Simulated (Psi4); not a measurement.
**CH₃AlF₂: single-point calculation**

- system: CH₃AlF₂, SMILES [CH3][Al]([F])[F]
- method: MP2/def2-TZVP, RHF (Psi4 1.11)

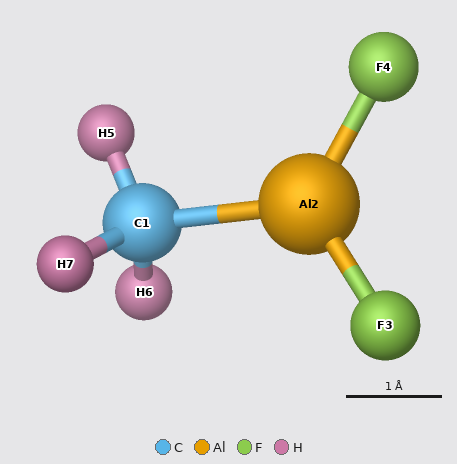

*The structure as given in the input (ball-and-stick view, seen at a tilt; atoms are numbered from 1 in the order of the input). Sticks mark near contacts.*

Bond lengths as drawn: Al–C 1.93 Å, Al–F 1.64 Å and C–H 1.09 to 1.26 Å.

## The input (calc.inp)
```
memory 1600 MB

molecule molecule1 {
  0 1
  C
  Al 1 1.925931
  F 2 1.644041 1 121.49909
  F 2 1.643845 3 116.09624 1 179.99936
  H 1 1.091226 2 111.76309 4 0.13313
  H 1 1.093347 5 108.40159 2 -122.20062
  H 1 1.2575 5 108.3912 6 -115.62381
  units angstrom
  symmetry c1
}

set basis def2-TZVP
set num_frozen_docc 8

energy_value, wavefunction = energy('mp2', return_wfn=True)
```

Launched with:
```bash
psi4 -n 1 calc.inp calc.out
```

## Output
```
Psi4 1.11 release

    SCF Algorithm Type (re)set to DF.

   => Loading Basis Set <=

    Name: DEF2-TZVP
    Role: ORBITAL
    Keyword: BASIS

         ---------------------------------------------------------
                                   SCF
                              RHF Reference
                        1 Threads,   1525 MiB Core
         ---------------------------------------------------------

  ==> Geometry <==

    Molecular point group: c1
    Full point group: C1

    Geometry (in Angstrom), charge = 0, multiplicity = 1:

       Center              X                  Y                   Z               Mass
    ------------   -----------------  -----------------  -----------------  -----------------
         C            0.001671936446     0.004764022411    -1.961913926289    12.000000000000
         AL           0.001671936446     0.004764022411    -0.035982926289    26.981538530000
         F            0.001671936446    -1.397025009066     0.823003872745    18.998403162730
         F            0.001655446401     1.392636463872     0.844946395498    18.998403162730
         H            0.004014698749     1.018210039271    -2.366507383293     1.007825032230
         H            0.878324405465    -0.522781819823    -2.347379223447     1.007825032230
         H           -1.009731867504    -0.596967245573    -2.404958028479     1.007825032230

  Running in c1 symmetry.

  Rotational constants: A =      0.21786  B =      0.18420  C =      0.10199 [cm^-1]
  Rotational constants: A =   6531.21915  B =   5522.20022  C =   3057.53175 [MHz]
  Nuclear repulsion =  155.520713416039712

  Charge       = 0
  Multiplicity = 1
  Electrons    = 40
  Nalpha       = 20
  Nbeta        = 20

  ==> Algorithm <==

  SCF Algorithm Type is DF.
  DIIS enabled.
  MOM disabled.
  Fractional occupation disabled.
  Guess Type is SAD.
  Energy threshold   = 1.00e-08
  Density threshold  = 1.00e-08
  Integral threshold = 1.00e-12

  ==> Primary Basis <==

  Basis Set: DEF2-TZVP
    Blend: DEF2-TZVP
    Number of shells: 58
    Number of basis functions: 148
    Number of Cartesian functions: 168
    Spherical Harmonics?: true
    Max angular momentum: 3

   => Loading Basis Set <=

    Name: (DEF2-TZVP AUX)
    Role: JKFIT
    Keyword: DF_BASIS_SCF

  ==> Integral Setup <==

  DFHelper Memory: AOs need 0.070 GiB; user supplied 1.118 GiB.
  SCF_SUBTYPE=INCORE selected. In-core MEM_DF algorithm will be used.
  Using in-core AOs.

  ==> MemDFJK: Density-Fitted J/K Matrices <==

    J tasked:                   Yes
    K tasked:                   Yes
    wK tasked:                   No
    Memory [MiB]:              1144
    Algorithm:                 Core
    Schwarz Cutoff:           1E-12
    Mask sparsity (%):       4.1728
    Fitting Condition:        1E-10

   => Auxiliary Basis Set <=

  Basis Set: (DEF2-TZVP AUX)
    Blend: DEF2-UNIVERSAL-JKFIT
    Number of shells: 131
    Number of basis functions: 411
    Number of Cartesian functions: 490
    Spherical Harmonics?: true
    Max angular momentum: 4

  Minimum eigenvalue in the overlap matrix is 1.9279176040E-03.
  Reciprocal condition number of the overlap matrix is 2.8349712222E-04.
    Using symmetric orthogonalization.

  ==> Pre-Iterations <==

  SCF Guess: Superposition of Atomic Densities via on-the-fly atomic UHF (no occupation information).

   -------------------------
    Irrep   Nso     Nmo
   -------------------------
     A        148     148
   -------------------------
    Total     148     148
   -------------------------

  ==> Iterations <==

                           Total Energy        Delta E     RMS |[F,P]|

   @DF-RHF iter SAD:  -479.22057808758331   -4.79221e+02   0.00000e+00
   @DF-RHF iter   1:  -480.52363442198987   -1.30306e+00   4.26861e-03 DIIS/ADIIS
   @DF-RHF iter   2:  -480.63348267888244   -1.09848e-01   2.72008e-03 DIIS/ADIIS
   @DF-RHF iter   3:  -480.68023687720381   -4.67542e-02   2.49550e-04 DIIS/ADIIS
   @DF-RHF iter   4:  -480.68127743835811   -1.04056e-03   9.96613e-05 DIIS
   @DF-RHF iter   5:  -480.68147215211150   -1.94714e-04   2.46015e-05 DIIS
   @DF-RHF iter   6:  -480.68148386151051   -1.17094e-05   4.48990e-06 DIIS
   @DF-RHF iter   7:  -480.68148438294190   -5.21431e-07   9.58023e-07 DIIS
   @DF-RHF iter   8:  -480.68148440815850   -2.52166e-08   2.06549e-07 DIIS
   @DF-RHF iter   9:  -480.68148440955298   -1.39448e-09   5.57401e-08 DIIS
   @DF-RHF iter  10:  -480.68148440964876   -9.57812e-11   2.15539e-08 DIIS
   @DF-RHF iter  11:  -480.68148440965439   -5.62750e-12   5.91986e-09 DIIS
  Energy and wave function converged.

  ==> Post-Iterations <==

    Orbital Energies [Eh]
    ---------------------

    Doubly Occupied:

       1A    -58.497749     2A    -26.257736     3A    -26.256667
       4A    -11.234943     5A     -4.912563     6A     -3.229689
       7A     -3.227975     8A     -3.226477     9A     -1.548038
      10A     -1.539252    11A     -0.929301    12A     -0.698079
      13A     -0.662308    14A     -0.640821    15A     -0.634417
      16A     -0.621281    17A     -0.616341    18A     -0.566255
      19A     -0.532864    20A     -0.461051

    Virtual:

      21A      0.075134    22A      0.086723    23A      0.139796
      24A      0.160764    25A      0.186803    26A      0.206670
      27A      0.231062    28A      0.285801    29A      0.311393
      30A      0.315412    31A      0.333481    32A      0.355978
      33A      0.362774    34A      0.376329    35A      0.419209
      36A      0.425045    37A      0.457541    38A      0.530636
      39A      0.562312    40A      0.583572    41A      0.633715
      42A      0.640104    43A      0.750319    44A      0.782423
      45A      0.788201    46A      0.830063    47A      0.843976
      48A      0.857994    49A      0.877304    50A      0.934438
      51A      0.938838    52A      0.942556    53A      0.960784
      54A      1.017859    55A      1.022749    56A      1.033372
      57A      1.046323    58A      1.054598    59A      1.101502
      60A      1.149966    61A      1.186076    62A      1.216171
      63A      1.232309    64A      1.310157    65A      1.365220
      66A      1.386332    67A      1.458316    68A      1.479824
      69A      1.740926    70A      1.749410    71A      1.850004
      72A      1.875287    73A      2.072080    74A      2.120571
      75A      2.184387    76A      2.217168    77A      2.295265
      78A      2.311851    79A      2.337135    80A      2.375996
      81A      2.431053    82A      2.450301    83A      2.475849
      84A      2.551631    85A      2.566890    86A      2.601178
      87A      2.621982    88A      2.670970    89A      2.711933
      90A      2.762744    91A      2.777735    92A      2.850528
      93A      2.862117    94A      2.920515    95A      3.016888
      96A      3.047576    97A      3.126034    98A      3.454468
      99A      3.487347   100A      3.521137   101A      3.548238
     102A      3.593218   103A      3.595490   104A      3.746708
     105A      3.774170   106A      3.830437   107A      3.856429
     108A      3.864916   109A      3.888752   110A      4.084538
     111A      4.121121   112A      4.211501   113A      4.330477
     114A      4.470602   115A      4.506392   116A      4.592662
     117A      4.689109   118A      7.401931   119A      7.404499
     120A      7.410100   121A      7.410967   122A      7.413117
     123A      7.420438   124A      7.424591   125A      7.425529
     126A      7.429999   127A      7.431137   128A      7.434046
     129A      7.435083   130A      7.447621   131A      7.460507
     132A      8.424334   133A      8.924843   134A      8.959993
     135A      8.999897   136A      9.013511   137A      9.145135
     138A      9.180249   139A      9.187433   140A      9.279521
     141A      9.348000   142A      9.399428   143A      9.891325
     144A     10.396299   145A     10.503499   146A     23.113189
     147A     58.644678   148A     58.718030

    Final Occupation by Irrep:
              A
    DOCC [    20 ]
    NA   [    20 ]
    NB   [    20 ]

  @DF-RHF Final Energy:  -480.68148440965439

   => Energetics <=

    Nuclear Repulsion Energy =            155.5207134160397118
    One-Electron Energy =                -979.8167769142187353
    Two-Electron Energy =                 343.6145790885246356
    Total Energy =                       -480.6814844096543879

Computation Completed

Properties will be evaluated at   0.000000,   0.000000,   0.000000 [a0]

Properties computed using the SCF density matrix

 Multipole Moments:

 ------------------------------------------------------------------------------------
     Multipole            Electronic (a.u.)      Nuclear  (a.u.)        Total (a.u.)
 ------------------------------------------------------------------------------------

 L = 1.  Multiply by 2.5417464519 to convert [e a0] to [Debye]
 Dipole X            :          0.1647147           -0.1241163            0.0405983
 Dipole Y            :          0.1267762           -0.0954680            0.0313081
 Dipole Z            :          7.3497832           -8.2137963           -0.8640131
 Magnitude           :                                                    0.8655328

 ------------------------------------------------------------------------------------

	total time  =          1 seconds =       0.02 minutes

  //>>>>>>>>>>>>>>>>>>>>>>>>>>>>>>>>>>>//
  //               DFMP2               //
  //<<<<<<<<<<<<<<<<<<<<<<<<<<<<<<<<<<<//

   => Loading Basis Set <=

    Name: (DEF2-TZVP AUX)
    Role: RIFIT
    Keyword: DF_BASIS_MP2

	 --------------------------------------------------------
	                          DF-MP2
	      2nd-Order Density-Fitted Moller-Plesset Theory
	              RMP2 Wavefunction,   1 Threads

	 --------------------------------------------------------

   => Auxiliary Basis Set <=

  Basis Set: (DEF2-TZVP AUX)
    Blend: DEF2-TZVP-RI
    Number of shells: 116
    Number of basis functions: 386
    Number of Cartesian functions: 479
    Spherical Harmonics?: true
    Max angular momentum: 4

	 --------------------------------------------------------
	                 NBF =   148, NAUX =   386
	 --------------------------------------------------------
	   CLASS    FOCC     OCC    AOCC    AVIR     VIR    FVIR
	   PAIRS       8      20      12     128     128       0
	 --------------------------------------------------------

	-----------------------------------------------------------
	 ==================> DF-MP2 Energies <====================
	-----------------------------------------------------------
	 Reference Energy          =    -480.6814844096543879 [Eh]
	 Singles Energy            =      -0.0000000000000000 [Eh]
	 Same-Spin Energy          =      -0.1868892230559550 [Eh]
	 Opposite-Spin Energy      =      -0.5620791634300265 [Eh]
	 Correlation Energy        =      -0.7489683864859815 [Eh]
	 Total Energy              =    -481.4304527961403437 [Eh]
	-----------------------------------------------------------
	 ================> DF-SCS-MP2 Energies <==================
	-----------------------------------------------------------
	 SCS Same-Spin Scale       =       0.3333333333333333 [-]
	 SCS Opposite-Spin Scale   =       1.2000000000000000 [-]
	 SCS Same-Spin Energy      =      -0.0622964076853183 [Eh]
	 SCS Opposite-Spin Energy  =      -0.6744949961160318 [Eh]
	 SCS Correlation Energy    =      -0.7367914038013501 [Eh]
	 SCS Total Energy          =    -481.4182758134557503 [Eh]
	-----------------------------------------------------------

	total time  =          0 seconds =       0.00 minutes

    Psi4 run time: 0:00:01.63
```

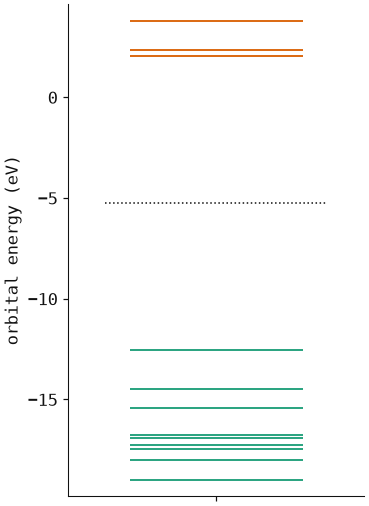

*Orbital energies near the frontier (SCF reference); the dotted line parts filled from empty levels, and levels within 0.02 eV of each other stand side by side.*

Highest filled −12.55 eV, lowest empty 2.04 eV, 14.59 eV apart.

## Key numbers

```tsv
quantity	value
outcome	converged
total energy	−481.430453 hartree
SCF energy	−480.681484 hartree
MP2 energy	−481.430453 hartree
correlation energy	−0.748968 hartree
basis functions	148
HOMO of the SCF reference	−12.55 eV
LUMO of the SCF reference	2.04 eV
hardware	1 thread of Intel Xeon (Granite Rapids), 64 GiB of memory available, shared host
wall time	3 s
peak memory	0.27 GiB
```
